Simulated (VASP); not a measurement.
## Geometry relaxation of AlN

System: AlN (Fm-3m, 2 atoms in the cell).
Method: DFT, plane waves, PAW, settings varied from a LDA run (VASP 6.6.1).

The structure was built on a prototype by a generator. The geometry comes from this level: PBE.

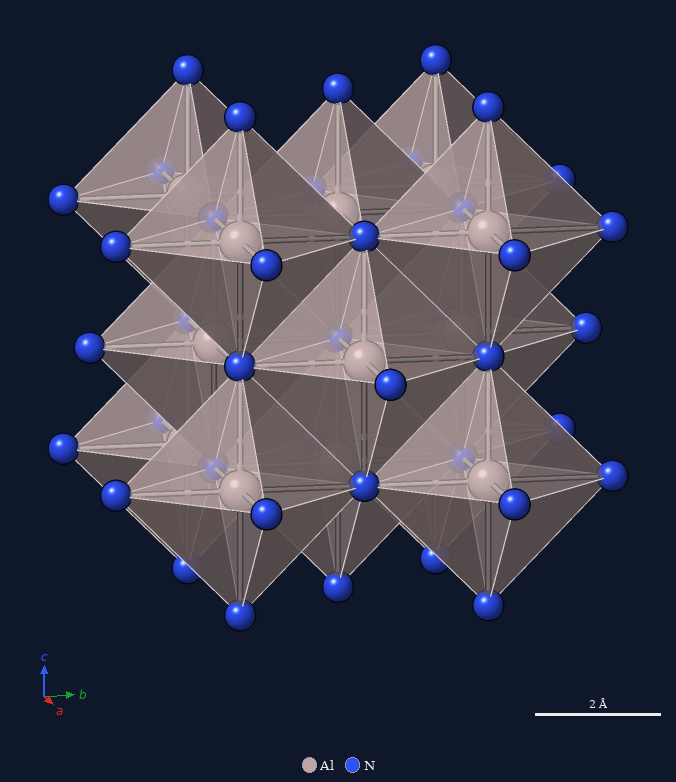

**Figure 1.** The input geometry (polyhedral view of the cell 4 times as large as that of the calculation, set on its symmetry axes, seen slightly off an axis; polyhedra are completed across the faces of the cell).

### INCAR
```
ENCUT = 600.000000
SIGMA = 0.020000
EDIFF = 1.00e-07
EDIFFG = -5.00e-03
GGA = CA
PREC = Accurate
ISIF = 3
ISMEAR = -1
NBANDS = 11
NELM = 120
NSW = 40
LASPH = .TRUE.
LCHARG = .FALSE.
LWAVE = .FALSE.
LREAL = .FALSE.
NELECT = 8.02
IBRION = 2
POTIM = 0.2
```

### KPOINTS
```
KPOINTS created by Atomic Simulation Environment
0
Gamma
15 15 15
0 0 0
```

### POSCAR
```
Al N
 1.0000000000000000
    -0.0000000000000000    2.0352516416763575    2.0352516416763575
     2.0352516416763575    0.0000000000000000    2.0352516416763575
     2.0352516416763575    2.0352516416763575   -0.0000000000000000
 Al  N
   1   1
Cartesian
  0.0000000000000000  0.0000000000000000  0.0000000000000000
  2.0352516416763575  2.0352516416763575  2.0352516416763575
```

Launched with:
```bash
mpirun -np 1 vasp_std
```

### OSZICAR
```
N       E                     dE             d eps       ncg     rms          rms(c)
DAV:   1     0.997224975980E+01    0.99722E+01   -0.44141E+03  2728   0.707E+02
DAV:   2    -0.170626053345E+02   -0.27035E+02   -0.26170E+02  3158   0.138E+02
DAV:   3    -0.177781397876E+02   -0.71553E+00   -0.71427E+00  3236   0.192E+01
DAV:   4    -0.177803887939E+02   -0.22490E-02   -0.22489E-02  2890   0.133E+00
DAV:   5    -0.177804015854E+02   -0.12791E-04   -0.12791E-04  3102   0.939E-02    0.760E+00
DAV:   6    -0.159807156881E+02    0.17997E+01   -0.84284E+00  2823   0.149E+01    0.268E+00
DAV:   7    -0.159477093343E+02    0.33006E-01   -0.10903E-01  2997   0.253E+00    0.167E+00
DAV:   8    -0.159280151423E+02    0.19694E-01   -0.15202E-02  2739   0.111E+00    0.250E-01
DAV:   9    -0.159278890485E+02    0.12609E-03   -0.67012E-04  3072   0.147E-01    0.143E-01
DAV:  10    -0.159278920641E+02   -0.30156E-05   -0.22706E-05  2856   0.365E-02    0.259E-02
DAV:  11    -0.159278915075E+02    0.55664E-06   -0.89069E-07  3034   0.704E-03    0.542E-03
DAV:  12    -0.159278914975E+02    0.10043E-07   -0.41964E-08  1572   0.145E-03
   1 F= -.15927891E+02 E0= -.15927764E+02  d E =-.159279E+02
       N       E                     dE             d eps       ncg     rms          rms(c)
DAV:   1    -0.159451192120E+02   -0.17228E-01   -0.21686E-01  2679   0.365E+00    0.648E-01
DAV:   2    -0.159369205874E+02    0.81986E-02   -0.37077E-02  2751   0.109E+00    0.152E-01
DAV:   3    -0.159367506364E+02    0.16995E-03   -0.83812E-04  2904   0.233E-01    0.545E-02
DAV:   4    -0.159366737534E+02    0.76883E-04   -0.35200E-05  2790   0.363E-02    0.239E-02
DAV:   5    -0.159366646929E+02    0.90604E-05   -0.72134E-06  2913   0.165E-02    0.114E-02
DAV:   6    -0.159366646530E+02    0.39899E-07   -0.55016E-08  1758   0.178E-03
   2 F= -.15936665E+02 E0= -.15936542E+02  d E =-.877316E-02
       N       E                     dE             d eps       ncg     rms          rms(c)
DAV:   1    -0.159378716786E+02   -0.12070E-02   -0.18225E-02  2691   0.106E+00    0.188E-01
DAV:   2    -0.159371847419E+02    0.68694E-03   -0.31001E-03  2745   0.315E-01    0.442E-02
DAV:   3    -0.159371703673E+02    0.14375E-04   -0.70312E-05  2916   0.674E-02    0.156E-02
DAV:   4    -0.159371639830E+02    0.63842E-05   -0.29062E-06  2778   0.105E-02    0.676E-03
DAV:   5    -0.159371632494E+02    0.73364E-06   -0.59074E-07  2880   0.471E-03    0.330E-03
DAV:   6    -0.159371632478E+02    0.16385E-08   -0.45171E-09  1383   0.510E-04
   3 F= -.15937163E+02 E0= -.15937041E+02  d E =-.927175E-02
```

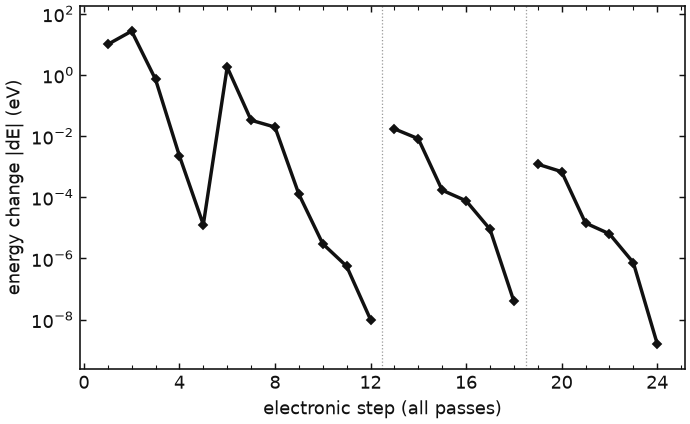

**Figure 2.** Convergence of the self-consistent field: energy change |dE| against the electronic step. Each stretch between dotted lines is the SCF of one geometry step of a relaxation. The 3 ionic steps take 6 to 12 electronic steps each. The density is held fixed in the first few steps, and dE rises again when its update begins.

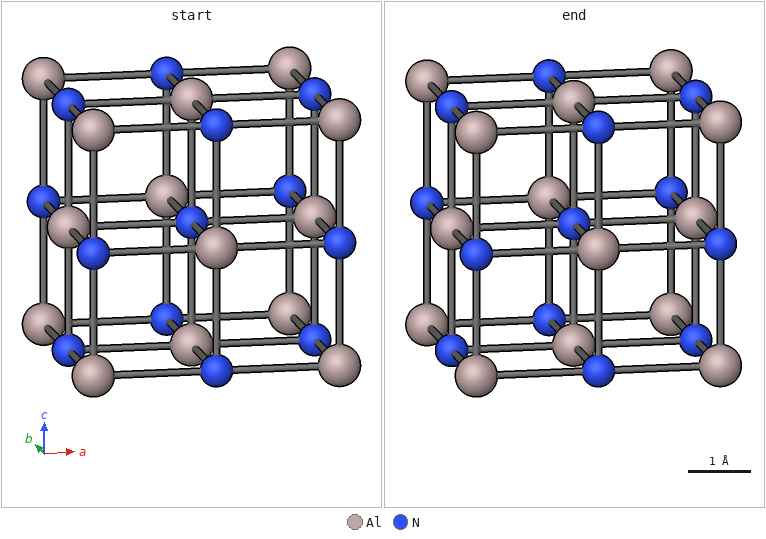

**Figure 3.** Before (left) and after (right) the relaxation, at one scale (ball-and-stick view of the cell 4 times as large as that of the calculation, set on its symmetry axes, seen slightly off an axis). The atoms keep their places relative to the cell (all moves are under 0.005 Å). The drawn cell changes as follows: a = b = c 4.071 → 4.035 Å (−0.9 %); the volume changes by −2.6 %. Among the contacts that change: Al1–N2 2.035 → 2.018 Å. The space group stays Fm-3m (No. 225). (Atoms are counted from 1 in the order of the input.)

### Parts of OUTCAR
```
k-points           NKPTS =    120   k-points in BZ     NKDIM =    120   number of bands    NBANDS=     11

   NELECT =       8.0200    total number of electrons

   dimension x,y,z NGX =    24 NGY =   24 NGZ =   24
   dimension x,y,z NGXF=    48 NGYF=   48 NGZF=   48

  energy-cutoff  :      600.00
  volume of cell :       16.43
      direct lattice vectors                 reciprocal lattice vectors
    -0.000000000  2.017573347  2.017573347    -0.247822465  0.247822465  0.247822465
     2.017573347 -0.000000000  2.017573347     0.247822465 -0.247822465  0.247822465
     2.017573347  2.017573347 -0.000000000     0.247822465  0.247822465 -0.247822465

 k-points in reciprocal lattice and weights: KPOINTS created by Atomic Simulation Env
   0.00000000  0.00000000  0.00000000       0.000
   0.06666667  0.00000000  0.00000000       0.002
   0.13333333  0.00000000  0.00000000       0.002
   0.20000000  0.00000000  0.00000000       0.002
   0.26666667  0.00000000  0.00000000       0.002
   0.33333333  0.00000000  0.00000000       0.002
   0.40000000  0.00000000  0.00000000       0.002
   0.46666667  0.00000000  0.00000000       0.002
   0.06666667  0.06666667  0.00000000       0.002
   0.13333333  0.06666667  0.00000000       0.007
   0.20000000  0.06666667  0.00000000       0.007
   0.26666667  0.06666667  0.00000000       0.007
   0.33333333  0.06666667  0.00000000       0.007
   0.40000000  0.06666667  0.00000000       0.007
   0.46666667  0.06666667  0.00000000       0.007
  -0.46666667  0.06666667  0.00000000       0.007
  -0.40000000  0.06666667  0.00000000       0.007
  -0.33333333  0.06666667  0.00000000       0.007
  -0.26666667  0.06666667  0.00000000       0.007
  -0.20000000  0.06666667  0.00000000       0.007
  -0.13333333  0.06666667  0.00000000       0.007
  -0.06666667  0.06666667  0.00000000       0.004
   0.13333333  0.13333333  0.00000000       0.002
   0.20000000  0.13333333  0.00000000       0.007
   0.26666667  0.13333333  0.00000000       0.007
   0.33333333  0.13333333  0.00000000       0.007
   0.40000000  0.13333333  0.00000000       0.007
   0.46666667  0.13333333  0.00000000       0.007
  -0.46666667  0.13333333  0.00000000       0.007
  -0.40000000  0.13333333  0.00000000       0.007
  -0.33333333  0.13333333  0.00000000       0.007
  -0.26666667  0.13333333  0.00000000       0.007
  -0.20000000  0.13333333  0.00000000       0.007
  -0.13333333  0.13333333  0.00000000       0.004
   0.20000000  0.20000000  0.00000000       0.002
   0.26666667  0.20000000  0.00000000       0.007
   0.33333333  0.20000000  0.00000000       0.007
   0.40000000  0.20000000  0.00000000       0.007
   0.46666667  0.20000000  0.00000000       0.007
  -0.46666667  0.20000000  0.00000000       0.007
  -0.40000000  0.20000000  0.00000000       0.007
  -0.33333333  0.20000000  0.00000000       0.007
  -0.26666667  0.20000000  0.00000000       0.007
  -0.20000000  0.20000000  0.00000000       0.004
   0.26666667  0.26666667  0.00000000       0.002
   0.33333333  0.26666667  0.00000000       0.007
   0.40000000  0.26666667  0.00000000       0.007
   0.46666667  0.26666667  0.00000000       0.007
  -0.46666667  0.26666667  0.00000000       0.007
  -0.40000000  0.26666667  0.00000000       0.007
  -0.33333333  0.26666667  0.00000000       0.007
  -0.26666667  0.26666667  0.00000000       0.004
   0.33333333  0.33333333  0.00000000       0.002
   0.40000000  0.33333333  0.00000000       0.007
   0.46666667  0.33333333  0.00000000       0.007
  -0.46666667  0.33333333  0.00000000       0.007
  -0.40000000  0.33333333  0.00000000       0.007
  -0.33333333  0.33333333  0.00000000       0.004
   0.40000000  0.40000000  0.00000000       0.002
   0.46666667  0.40000000  0.00000000       0.007
  -0.46666667  0.40000000  0.00000000       0.007
  -0.40000000  0.40000000  0.00000000       0.004
   0.46666667  0.46666667  0.00000000       0.002
  -0.46666667  0.46666667  0.00000000       0.004
   0.20000000  0.13333333  0.06666667       0.007
   0.26666667  0.13333333  0.06666667       0.014
   0.33333333  0.13333333  0.06666667       0.014
   0.40000000  0.13333333  0.06666667       0.014
   0.46666667  0.13333333  0.06666667       0.014
  -0.46666667  0.13333333  0.06666667       0.014
   0.26666667  0.20000000  0.06666667       0.007
   0.33333333  0.20000000  0.06666667       0.014
   0.40000000  0.20000000  0.06666667       0.014
   0.46666667  0.20000000  0.06666667       0.014
  -0.46666667  0.20000000  0.06666667       0.014
  -0.40000000  0.20000000  0.06666667       0.014
  -0.33333333  0.20000000  0.06666667       0.014
  -0.26666667  0.20000000  0.06666667       0.014
  -0.20000000  0.20000000  0.06666667       0.014
  -0.13333333  0.20000000  0.06666667       0.007
   0.33333333  0.26666667  0.06666667       0.007
   0.40000000  0.26666667  0.06666667       0.014
   0.46666667  0.26666667  0.06666667       0.014
  -0.46666667  0.26666667  0.06666667       0.014
  -0.40000000  0.26666667  0.06666667       0.014
  -0.33333333  0.26666667  0.06666667       0.014
  -0.26666667  0.26666667  0.06666667       0.014
  -0.20000000  0.26666667  0.06666667       0.007
   0.40000000  0.33333333  0.06666667       0.007
   0.46666667  0.33333333  0.06666667       0.014
  -0.46666667  0.33333333  0.06666667       0.014
  -0.40000000  0.33333333  0.06666667       0.014
  -0.33333333  0.33333333  0.06666667       0.014
  -0.26666667  0.33333333  0.06666667       0.007
   0.46666667  0.40000000  0.06666667       0.007
  -0.46666667  0.40000000  0.06666667       0.014
  -0.40000000  0.40000000  0.06666667       0.014
  -0.33333333  0.40000000  0.06666667       0.007
  -0.46666667  0.46666667  0.06666667       0.007
  -0.40000000  0.46666667  0.06666667       0.007
   0.40000000  0.26666667  0.13333333       0.007
   0.46666667  0.26666667  0.13333333       0.014
  -0.46666667  0.26666667  0.13333333       0.014
  -0.40000000  0.26666667  0.13333333       0.014
   0.46666667  0.33333333  0.13333333       0.007
  -0.46666667  0.33333333  0.13333333       0.014
  -0.40000000  0.33333333  0.13333333       0.014
  -0.33333333  0.33333333  0.13333333       0.014
  -0.26666667  0.33333333  0.13333333       0.014
  -0.20000000  0.33333333  0.13333333       0.007
  -0.46666667  0.40000000  0.13333333       0.007
  -0.40000000  0.40000000  0.13333333       0.014
  -0.33333333  0.40000000  0.13333333       0.014
  -0.26666667  0.40000000  0.13333333       0.007
  -0.40000000  0.46666667  0.13333333       0.007
  -0.33333333  0.46666667  0.13333333       0.007
  -0.40000000  0.40000000  0.20000000       0.007
  -0.33333333  0.40000000  0.20000000       0.014
  -0.33333333  0.46666667  0.20000000       0.007
  -0.26666667  0.46666667  0.20000000       0.007

 E-fermi :  14.7616

 k-point     1 :       0.0000    0.0000    0.0000
  band No.  band energies     occupation
      1      -7.6862      2.00000
      2       9.7784      2.00000
      3       9.7784      2.00000
      4       9.7784      2.00000
      5      15.6376      0.00000
      6      21.8177      0.00000
      7      21.8177      0.00000
      8      21.8177      0.00000
      9      27.0526      0.00000
     10      27.4563      0.00000
     11      27.4563      0.00000

 k-point     2 :       0.0667    0.0000    0.0000
  band No.  band energies     occupation
      1      -7.5932      2.00000
      2       9.3002      2.00000
      3       9.7213      2.00000
      4       9.7213      2.00000
      5      15.9406      0.00000
      6      21.3291      0.00000
      7      21.9634      0.00000
      8      21.9634      0.00000
      9      26.4051      0.00000
     10      26.4051      0.00000
     11      27.7697      0.00000

 k-point     3 :       0.1333    0.0000    0.0000
  band No.  band energies     occupation
      1      -7.3173      2.00000
      2       8.1251      2.00000
      3       9.5663      2.00000
      4       9.5663      2.00000
      5      16.5220      0.00000
      6      20.6083      0.00000
      7      22.2729      0.00000
      8      22.2729      0.00000
      9      25.4054      0.00000
     10      25.4054      0.00000
     11      27.7107      0.00000

 k-point     4 :       0.2000    0.0000    0.0000
  band No.  band energies     occupation
      1      -6.8698      2.00000
      2       6.6295      2.00000
      3       9.3525      2.00000
      4       9.3525      2.00000
      5      16.8107      0.00000
      6      20.4767      0.00000
      7      22.2896      0.00000
      8      22.2896      0.00000
      9      25.2563      0.00000
     10      25.2563      0.00000
     11      27.1909      0.00000

 k-point     5 :       0.2667    0.0000    0.0000
  band No.  band energies     occupation
      1      -6.2737      2.00000
      2       5.0485      2.00000
      3       9.1252      2.00000
      4       9.1252      2.00000
      5      16.6456      0.00000
      6      21.0428      0.00000
      7      21.8252      0.00000
      8      21.8252      0.00000
      9      26.1088      0.00000
     10      26.1088      0.00000
     11      26.6275      0.00000

 [... the levels of 114 k-points are left out ...]

 k-point   120 :      -0.2667    0.4667    0.2000
  band No.  band energies     occupation
      1      -3.1627      2.00000
      2       3.8316      2.00000
      3       4.1047      2.00000
      4       6.0136      2.00000
      5      17.6670      0.00000
      6      19.9464      0.00000
      7      20.8708      0.00000
      8      22.1450      0.00000
      9      28.4324      0.00000
     10      29.2201      0.00000
     11      34.9910      0.00000

  Total       -0.0049334     -0.0049334     -0.0049334      0.0000000      0.0000000      0.0000000
  in kB       -0.4812185     -0.4812185     -0.4812185      0.0000000      0.0000000      0.0000000
  external PRESSURE =      -0.4812185 kB  Pullay stress =       0.0000000 kB

 POSITION                                       TOTAL-FORCE (eV/Angst)
 -----------------------------------------------------------------------------------
      0.00000     -0.00000      0.00000        -0.000000     -0.000000      0.000000
      2.01757      2.01757      2.01757         0.000000      0.000000     -0.000000
 -----------------------------------------------------------------------------------
    total drift:                               -0.000000     -0.000000      0.000000

  FREE ENERGIE OF THE ION-ELECTRON SYSTEM (eV)
  ---------------------------------------------------
  free  energy   TOTEN  =       -15.9371632478 eV

  energy  without entropy=      -15.9369192501  energy(sigma->0) =      -15.93704125
```

### CONTCAR
```
Al N
   1.00000000000000
    -0.0000000000000000    2.0175733465677466    2.0175733465677466
     2.0175733465677466   -0.0000000000000000    2.0175733465677466
     2.0175733465677466    2.0175733465677466   -0.0000000000000000
  Al              N
     1     1
Direct
     0.0000000000000000    0.0000000000000000    0.0000000000000000
     0.5000000000000000    0.5000000000000000    0.5000000000000000

  0.00000000E+00  0.00000000E+00  0.00000000E+00
  0.00000000E+00  0.00000000E+00  0.00000000E+00
```

### Summary

```json
{"quantity": "outcome", "value": "converged"}
{"quantity": "space group (tolerance 0.01 Å)", "value": "Fm-3m (225)"}
{"quantity": "electrons treated", "value": "8.020"}
{"quantity": "free energy", "value": "−15.9372 eV"}
{"quantity": "Fermi energy", "value": "14.762 eV"}
{"quantity": "pressure", "value": "−0.05 GPa"}
{"quantity": "final volume", "value": "16.43 Å³"}
{"quantity": "largest force (length of the vector) at the end", "value": "under 0.001 eV/Å"}
{"quantity": "final cell", "value": "a = 2.853 Å, b = 2.853 Å, c = 2.853 Å, α = 60.00°, β = 60.00°, γ = 60.00°"}
{"quantity": "hardware", "value": "1 CPU thread, shared host"}
{"quantity": "wall time", "value": "32 s"}
{"quantity": "peak memory", "value": "0.15 GiB"}
```

### Notes

Settings chosen away from the usual ones: NELECT changed by +0.02 from the neutral count; IBRION = 2; POTIM = 0.2. These settings are looser than, or depart from, a standard set-up, so the numbers are not reference values for this system.

Hardware used: one MPI rank of Intel Xeon Platinum 8488C. The machine was shared with other jobs.
